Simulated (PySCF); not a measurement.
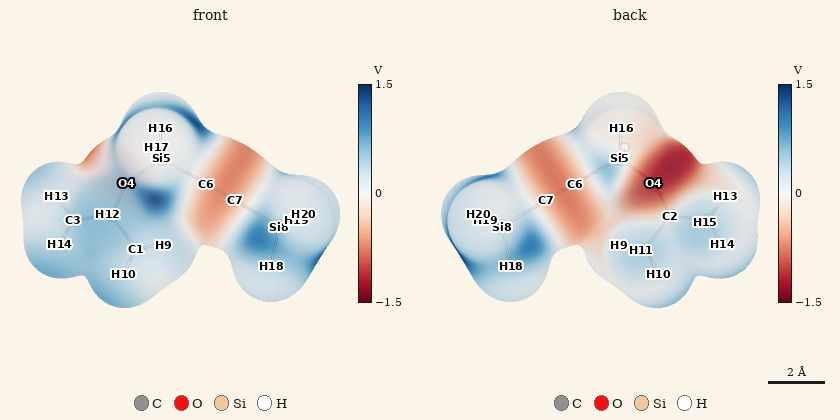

*C$_{5}$H$_{12}$OSi$_{2}$ (SMILES CC(C)O[SiH2]C#C[SiH3]). The molecular electrostatic potential painted on the density surface at 0.002 e/bohr³, seen from the front and from behind; red is negative and blue positive.*

Geometry: GFN2-xTB.

These are results of PBE0/pcSseg-1, SCF density, gas phase, non-relativistic (PySCF), not measurements.

```xyz
20

C    -1.3444   -0.4156    0.8669
C    -1.5256    1.0214    0.3868
C    -2.9807    1.3095    0.0269
O    -0.7432    1.2626   -0.7518
Si    0.8494    1.4619   -0.9475
C     1.8368   -0.0435   -0.4815
C     2.4599   -1.0347   -0.1696
Si    3.3994   -2.5529    0.3076
H    -0.3036   -0.5932    1.1272
H    -1.9691   -0.6036    1.7358
H    -1.6220   -1.1035    0.0720
H    -1.2091    1.7079    1.1871
H    -3.0762    2.3276   -0.3417
H    -3.6165    1.1859    0.8993
H    -3.3081    0.6278   -0.7541
H     0.8862    1.7033   -2.3827
H     1.3646    2.5547   -0.1088
H     2.6494   -3.2454    1.3619
H     3.5289   -3.4099   -0.8744
H     4.7188   -2.1497    0.8032
```

Describe the electrostatic potential map.

Answer. The most negative region (about −1.2 V, or −28 kcal/mol for a unit charge) lies over O4, the most positive (about +1.4 V, or +32 kcal/mol for a unit charge) over Si5 and Si8. O4 is a likely acceptor of a hydrogen bond.

What dipole moment does the calculation give?

Answer. Its dipole moment is 1.30 D.

Cost: the PBE0/pcSseg-1 NMR shielding run behind this (20 atoms in its input) took 95 s on one thread of Arm Neoverse N1, with a peak memory of 1 GiB. The host was shared with other jobs.
